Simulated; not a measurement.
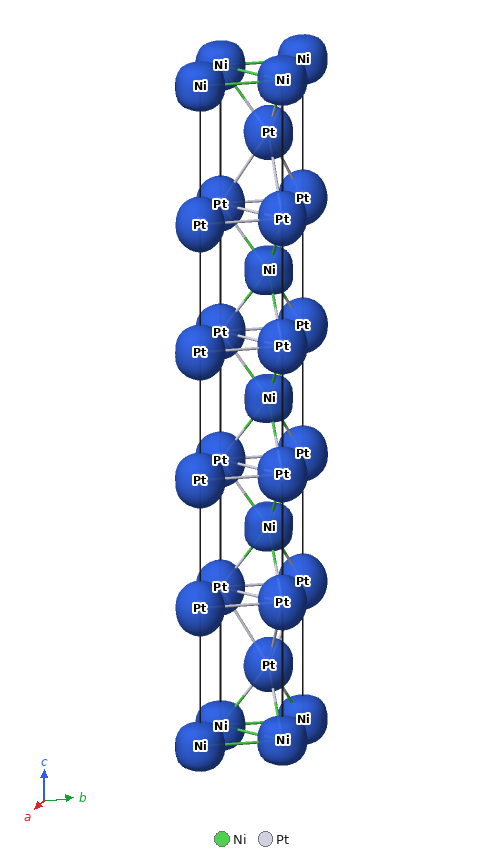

The picture shows: Ni2Pt3. Isosurfaces of the spin density at +0.05 (blue) and −0.05 e/Å³ (red), seen slightly off an axis. Sticks mark near contacts.

Space group P-6m2; a structure generated by program, which may or may not match a known phase; spin-polarised.

The calculation used DFT PBE, scalar-relativistic, plane waves, PAW.

Q: Which atoms carry the moments, and with what signs?

A: The largest spin moments sit on Ni: +0.9 μB (×4); Pt: +0.3 μB (×2) in one cell of 10 atoms, with smaller moments on other sites: Pt (up to +0.29 μB): parallel moments (a ferromagnetic arrangement) in this solution. The cell of the calculation (10 atoms) carries 5.2 μB of net spin moment. Only one sign reaches the isovalue.

Run time: the PBE cell relaxation behind this (10 atoms in its input) took 3.8 min of wall time on 4 threads of Intel Xeon Platinum 8259CL (Skylake/Cascade Lake), with a peak memory of 2 GiB. The host was shared, so the time is rough. The program was a development build.
